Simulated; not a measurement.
# Single-point calculation of EuPtSi₃ (part 1 of 2)

EuPtSi₃ (I4mm, 10 atoms in the cell), computed with DFT PBE+U, scalar-relativistic, plane waves, PAW, Ueff = 6 eV on Eu f, spin-polarised.

Figures and captions count atoms from 1; the log counts them from 0 in places.

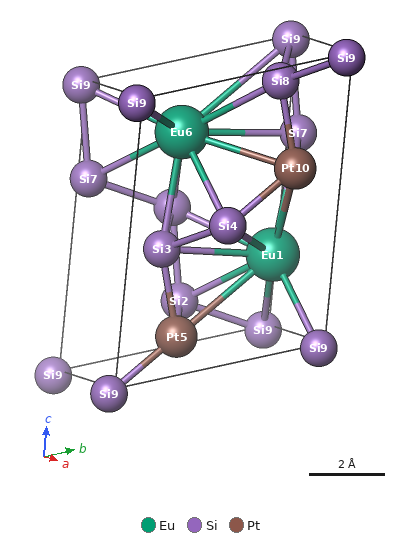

The structure (ball-and-stick view of the reduced cell, seen slightly off an axis; atoms are numbered from 1 in the order of the input).

### The input
```yaml
crystal:
  lattice:
    - [2.1617602753, 2.1617602753, -4.9319568197]
    - [2.1617602753, -2.1617602753, -4.9319568197]
    - [-8.6470411013, 0.0, 0.0]
  atoms:
    - { symbol: Eu, position: [-0.5782920126, -0.5782920126, -0.2891460063], spin: 7.0 }
    - { symbol: Si, position: [0.1617124804, -0.8382875196, -0.1691437598] }
    - { symbol: Si, position: [-0.3382875196, -0.3382875196, -0.4191437598] }
    - { symbol: Si, position: [-0.9780742225, -0.9780742225, -0.4890371113] }
    - { symbol: Pt, position: [-0.2248557258, -0.2248557258, -0.1124278629] }
    - { symbol: Eu, position: [-0.5782920126, -0.5782920126, 0.2108539937], spin: 7.0 }
    - { symbol: Si, position: [0.1617124804, -0.8382875196, 0.3308562402] }
    - { symbol: Si, position: [-0.3382875196, -0.3382875196, 0.0808562402] }
    - { symbol: Si, position: [-0.9780742225, -0.9780742225, 0.0109628887] }
    - { symbol: Pt, position: [-0.2248557258, -0.2248557258, 0.3875721371] }
basis:
  ecutwfc: 420
  ecutrho_ratio: 4
kpoints:
  mp_grid: { grid: [4, 4, 2] }
hamiltonian:
  xc: pbe
  hubbard: { sites: [{ species: Eu, l: f, u_eff: 6.0 }] }
scf:
  occupations: { method: gaussian, width: 0.05 }
output:
  forces: true
  stress: true
  eigenvalues: true
  populations: true
  hubbard: { sites: [{ species: Eu, l: f }] }
magnetization:
  spin_polarized: true
```

Launch command:
```bash
dft run input.yaml --threads 4 --pin off --max-ram 10240MiB --backend cpu --events-out ev --progress --plain --runs-dir out
```

### Log
```
Eu: projections on atomic orbitals take those of the free atom [Kr 4d10] 4f7 5s2 5p6 5d0 6s2, of charge +0.00 (hamiltonian.pseudopotentials.projection_atoms); the dataset's partial waves leave at most 1.0e-3 of an orbital's norm unspanned inside its sphere
Si: projections on atomic orbitals take those of the free atom [Ne] 3s2 3p2, of charge +0.00 (hamiltonian.pseudopotentials.projection_atoms); the dataset's partial waves leave at most 6.1e-8 of an orbital's norm unspanned inside its sphere
Pt: projections on atomic orbitals take those of the free atom [Kr 4d10 4f14] 5s2 5p6 5d9 6s1, of charge +0.00 (hamiltonian.pseudopotentials.projection_atoms); the dataset's partial waves leave at most 9.1e-5 of an orbital's norm unspanned inside its sphere
Engine: dft, aarch64-unknown-linux-gnu
Pseudopotentials: kind: paw
Pseudopotential: Eu, paw, valence charge 17, recommended cutoff 420 eV (normal), Eu.paw
Pseudopotential: Si, paw, valence charge 4, recommended cutoff 420 eV (normal), Si.paw
Pseudopotential: Pt, paw, valence charge 18, recommended cutoff 420 eV (normal), Pt.paw
Functional definition: PBE
  parameter kappa = 0.804
  parameter beta = 0.06672455060314922
  exchange = pbe_x(kappa = kappa, mu = beta*pi^2/3)
  correlation = pbe_c(beta = beta)
Crystal: 10 atoms, lattice volume = 184.384 Å³
Basis set: ecut = 420 eV, 3569 PW (Γ), exchange–correlation on 80×80×120 points (8 copies of the dense FFT grid, shifted against one another)
Bands: 69, of which v1, the nominal top of the filled ones, is band 47 counted from 1 (46 counted from 0)
Symmetry: 4 space group operations
Space group: I4mm (ITA 107), of the structure as read, at distance tolerance 5.7e-5 Å
Magnetic group: BNS 107.227 (UNI 887), of the structure as read, at distance tolerance 5.7e-5 Å
k-points: 14 of 32 (time reversal used)
Non-local potential: Eu, projectors of the file, l = 0: 3, l = 1: 2, l = 2: 2, l = 3: 3
Non-local potential: Si, projectors of the file, l = 0: 2, l = 1: 2, l = 2: 2
Non-local potential: Pt, projectors of the file, l = 0: 3, l = 1: 2, l = 2: 2, l = 3: 1
PAW form: soft (Blöchl's): semilocal exchange-correlation on the pseudo side does not see the compensation charge
PAW one-centre angular grid: Eu, 590 points (default); XC on 64 Gauss nodes
PAW one-centre angular grid: Si, 110 points (default); XC on 64 Gauss nodes
PAW one-centre angular grid: Pt, 590 points (default); XC on 64 Gauss nodes
Initial density: superposition of atomic densities (chi_scale 0.1, normalization cell, long waves kept (reshape's long-wave potential 0.01 eV rms))
Initial wavefunctions: pseudopotential atomic-orbital guess
Functional: x = pbe(κ = 0.804, μ = 0.2195149727645171), c = pbe(β = 0.06672455060314922)
SCF iter   1: F=—  HF=-46404.405536 eV  |F-HF|=—  |Δ(HF+E_count)|=         —  Δρ=7.47e-2 (↑7.47e-2 ↓6.39e-2)  dr2=5.48e1  dr2_m=1.12e0  M=13.837 μB ∫|m|=14.321 μB  β_m=0.30  ethr=3.10e-3  ⟨swp⟩=6.5  Hψ=8399  notcnv=0  defer=18
preconditioner: auto → Resta (q_TF=auto, 2.439 Å⁻¹)  ε∞=5.8  [insulator: Δε(μ)=0.082 eV  Ē_g=10.698 eV  σ=0.050 eV  W_gap=0.70  n_scr=54 (ndim 8)  ℏωp=23.5 eV  f_vac=0.000  D(μ)=4.84/eV (n_scr^D=28)  ε∞_Penn≈5.8]
spin=Collinear: Resta preconditioning applied to the charge; magnetization (m = ρ↑ − ρ↓) channel mixes plain (no charge-response kernel on spin).
SCF iter   2: F=—  HF=-46398.744701 eV  |F-HF|=—  |Δ(HF+E_count)|=    5.66e0  Δρ=2.60e-2 (↑2.60e-2 ↓2.04e-2)  dr2=2.07e0  dr2_m=4.15e-1  M=13.766 μB ∫|m|=14.132 μB  β_m=0.33  ethr=3.10e-3  ⟨swp⟩=3.9  Hψ=4610  notcnv=0
SCF iter   3: F=—  HF=-46399.549157 eV  |F-HF|=—  |Δ(HF+E_count)|=   8.04e-1  Δρ=1.72e-2 (↑1.72e-2 ↓1.25e-2)  dr2=7.55e-1  dr2_m=1.68e-1  M=13.814 μB ∫|m|=14.203 μB  β_m=0.66  ethr=2.20e-3  ⟨swp⟩=4.6  Hψ=3632  notcnv=0
SCF iter   4: F=—  HF=-46400.606691 eV  |F-HF|=—  |Δ(HF+E_count)|=    1.06e0  Δρ=2.23e-3 (↑2.07e-3 ↓2.23e-3)  dr2=4.21e-2  dr2_m=1.69e-3  M=13.990 μB ∫|m|=14.324 μB  β_m=0.72  ethr=8.03e-4  ⟨swp⟩=6.4  Hψ=5882  notcnv=0  defer=3
SCF iter   5: F=—  HF=-46400.641793 eV  |F-HF|=—  |Δ(HF+E_count)|=   3.51e-2  Δρ=2.23e-3 (↑2.23e-3 ↓6.87e-4)  dr2=1.05e-2  dr2_m=1.86e-3  M=13.968 μB ∫|m|=14.291 μB  β_m=0.77  ethr=4.48e-5  ⟨swp⟩=4.1  Hψ=3547  notcnv=0  defer=2
SCF iter   6: F=—  HF=-46400.648279 eV  |F-HF|=—  |Δ(HF+E_count)|=   6.49e-3  Δρ=7.24e-4 (↑7.24e-4 ↓4.72e-4)  dr2=3.58e-3  dr2_m=1.57e-4  M=13.959 μB ∫|m|=14.288 μB  β_m=0.88  ethr=1.11e-5  ⟨swp⟩=4.7  Hψ=3956  notcnv=0  defer=1
SCF iter   7: F=—  HF=-46400.652723 eV  |F-HF|=—  |Δ(HF+E_count)|=   4.44e-3  Δρ=6.69e-4 (↑6.69e-4 ↓2.20e-4)  dr2=1.60e-3  dr2_m=1.60e-4  M=13.937 μB ∫|m|=14.284 μB  β_m=0.87  ethr=3.81e-6  ⟨swp⟩=2.9  Hψ=3541  notcnv=0
SCF iter   8: F=—  HF=-46400.652811 eV  |F-HF|=—  |Δ(HF+E_count)|=   8.88e-5  Δρ=8.26e-5 (↑7.69e-5 ↓8.26e-5)  dr2=1.23e-4  dr2_m=4.34e-7  M=13.935 μB ∫|m|=14.286 μB  β_m=0.94  ethr=1.70e-6  ⟨swp⟩=3.5  Hψ=3597  notcnv=0
SCF iter   9: F=—  HF=-46400.652795 eV  |F-HF|=—  |Δ(HF+E_count)|=   1.67e-5  Δρ=1.73e-5 (↑1.73e-5 ↓8.74e-6)  dr2=8.67e-7  dr2_m=1.11e-7  M=13.936 μB ∫|m|=14.287 μB  β_m=0.94  ethr=1.31e-7  ⟨swp⟩=2.4  Hψ=2610  notcnv=0
Initial density: handed on by an earlier stage of this run
iter 1 solved again at ethr=9.55e-10 eV; its pass at ethr=1.06e-6 eV (dr2=8.98e-7 eV) is discarded
SCF iter   1: F=—  HF=-46400.652877 eV  |F-HF|=—  |Δ(HF+E_count)|=         —  Δρ=2.01e-4 (↑2.01e-4 ↓2.35e-5)  dr2=7.77e-5  dr2_m=1.75e-5  M=13.930 μB ∫|m|=14.284 μB  ethr=9.55e-10  ⟨swp⟩=4.4  Hψ=18065  notcnv=0
iteration 1: the SCF starts in the orbital order of the open f shells that the search before it chose, by its bands or by converging an SCF in each of two, with that order's moments; no other order was found more than 0.2 meV higher (one found slightly lower counts as degenerate)
preconditioner: auto → Resta (q_TF=auto, 2.439 Å⁻¹)  ε∞=5.6  [insulator: Δε(μ)=0.057 eV  Ē_g=10.986 eV  σ=0.050 eV  W_gap=0.56  n_scr=54 (ndim 8)  ℏωp=23.5 eV  f_vac=0.000  D(μ)=2.84/eV (n_scr^D=18)  ε∞_Penn≈5.6]
spin=Collinear: Resta preconditioning applied to the charge; magnetization (m = ρ↑ − ρ↓) channel mixes plain (no charge-response kernel on spin).
SCF iter   2: F=—  HF=-46400.653028 eV  |F-HF|=—  |Δ(HF+E_count)|=         —  Δρ=3.25e-4 (↑3.25e-4 ↓8.12e-5)  dr2=3.48e-4  dr2_m=3.12e-5  M=13.933 μB ∫|m|=14.287 μB  β_m=0.30  ethr=9.55e-10  ⟨swp⟩=4.3  Hψ=6029  notcnv=0
Mixer restart at iter 2: flushing history
SCF iter   3: F=—  HF=-46400.652892 eV  |F-HF|=—  |Δ(HF+E_count)|=   1.37e-4  Δρ=8.30e-5 (↑8.30e-5 ↓4.13e-5)  dr2=5.27e-5  dr2_m=1.03e-6  M=13.931 μB ∫|m|=14.286 μB  β_m=0.34  ethr=9.55e-10  ⟨swp⟩=3.7  Hψ=5097  notcnv=0
SCF iter   4: F=—  HF=-46400.652878 eV  |F-HF|=—  |Δ(HF+E_count)|=   1.43e-5  Δρ=2.24e-5 (↑1.68e-5 ↓2.24e-5)  dr2=7.82e-6  dr2_m=1.33e-7  M=13.931 μB ∫|m|=14.285 μB  β_m=0.61  ethr=9.55e-10  ⟨swp⟩=3.0  Hψ=3412  notcnv=0
SCF iter   5: F=—  HF=-46400.652875 eV  |F-HF|=—  |Δ(HF+E_count)|=         —  Δρ=2.51e-5 (↑2.51e-5 ↓5.93e-6)  dr2=8.99e-7  dr2_m=2.86e-7  M=13.930 μB ∫|m|=14.285 μB  β_m=0.61  ethr=9.55e-10  ⟨swp⟩=2.6  Hψ=3110  notcnv=0
Mixer restart at iter 5: flushing history
SCF iter   6: F=—  HF=-46400.652875 eV  |F-HF|=—  |Δ(HF+E_count)|=         —  Δρ=5.93e-6 (↑5.93e-6 ↓2.70e-6)  dr2=1.61e-7  dr2_m=1.37e-8  M=13.930 μB ∫|m|=14.285 μB  β_m=0.61  ethr=9.55e-10  ⟨swp⟩=2.4  Hψ=3007  notcnv=0
Mixer restart at iter 6: flushing history
SCF iter   7: F=—  HF=-46400.652875 eV  |F-HF|=—  |Δ(HF+E_count)|=   9.91e-8  Δρ=9.18e-6 (↑9.18e-6 ↓2.06e-6)  dr2=1.63e-7  dr2_m=2.99e-8  M=13.930 μB ∫|m|=14.285 μB  β_m=0.52  ethr=1.72e-10  ⟨swp⟩=2.0  Hψ=3040  notcnv=0
SCF iter   8: F=—  HF=-46400.652875 eV  |F-HF|=—  |Δ(HF+E_count)|=   3.19e-9  Δρ=2.36e-6 (↑2.36e-6 ↓8.38e-7)  dr2=9.72e-9  dr2_m=1.93e-9  M=13.930 μB ∫|m|=14.285 μB  β_m=0.76  ethr=1.72e-10  ⟨swp⟩=2.0  Hψ=2751  notcnv=0
SCF iter   9: F=-46400.652875 eV  HF=-46400.652875 eV  |F-HF|=2.69e-10  |Δ(HF+E_count)|=   2.15e-8  Δρ=2.19e-7 (↑2.19e-7 ↓2.13e-7)  dr2=4.61e-10  dr2_m=1.12e-11  M=13.930 μB ∫|m|=14.285 μB  ethr=1.03e-11  ⟨swp⟩=5.2  Hψ=6964  notcnv=0
SCF 1 converged in 9 iterations: F = -46400.652875 eV  dr2 = 4.61e-10
  greatest PAW one-centre occupation: 1.000 electrons in one spin orbital (limit 2), on the Pt atom at site 9 (counted from 0), in its partial waves of l = 0
SCF converged after 18 iterations (9 of them in the search for the orbital order of the open f shells)
Magnetization: 13.9301 μB (53.9650 up, 40.0350 down)
Absolute magnetization: 14.2858 μB (∫|ρ↑−ρ↓|, with the PAW one-centre terms)
Spin contamination: 0.0879 ħ² per cell (⟨S²⟩ above its minimum at these occupations)
Per-site moments (μB) at R_I (Å): [(6.879222430694519, 1.322428458452342), (-0.014915909566123068, 1.004088306367368), (-0.01491590931527736, 1.0040883063744481), (-0.010653350149256315, 1.004120467495409), (-0.017174092777412074, 1.004088306367368), (6.879222430694519, 1.322428458452342), (-0.014915909566123322, 1.004088306367368), (-0.014915909315277297, 1.0040883063744483), (-0.010653350149256563, 1.004120467495409), (-0.01717409277741229, 1.004088306367368)]
Free energy (F): -46400.652875 eV
Harris-Foulkes:  -46400.652875 eV  (|F-HF|=2.69e-10)
Internal energy: -46400.649111 eV  (E = F + TS)
E sigma→0 (E₀):  -46400.650993 eV
Entropy (-TS):   -0.003764 eV (-0.376 meV/atom)
Fermi energy:    12.728713 eV
--- Per-component energies (eV) ---
  E_band       = -454.317693
  E_kinetic    = 2228.859802
  E_local      = -9183.085177  (includes V_loc(G=0)·N_el)
  E_nonlocal   = 1497.868524
  E_hartree    = 3692.326985
  E_xc         = -1217.282536
  E_vxc        = -1303.003178  (∫ρ·V_xc dr)
  E_hubbard    = 0.460102  (on-site DFT+U / exact-exchange correction)
  E_vhub       = -40.814593  (the Hubbard potential's part of the band-sum identity)
  E_paw        = -34761.147135  (= ΣΔE_a)
  E_vpaw       = -1038.797948  (= ΣTr[D̂ρ^β])
  E_aug_tail   = 0.000461  (compensation charges beyond the density's cutoff)
  E_ewald      = -8658.650137
  E_smearing   = -0.003764  (= −TS)
  E_closure    = 0.000000  (closes the sum)
  Σ components = -46400.652875   (vs F -46400.652875, Δ=0.00e0)
```

Timing: the PBE+U single point behind this (10 atoms in its input) took 33 s (wall time) on 4 threads of Arm Neoverse V1, with a peak memory of 0.88 GiB. The host was shared, and the program was a development build.
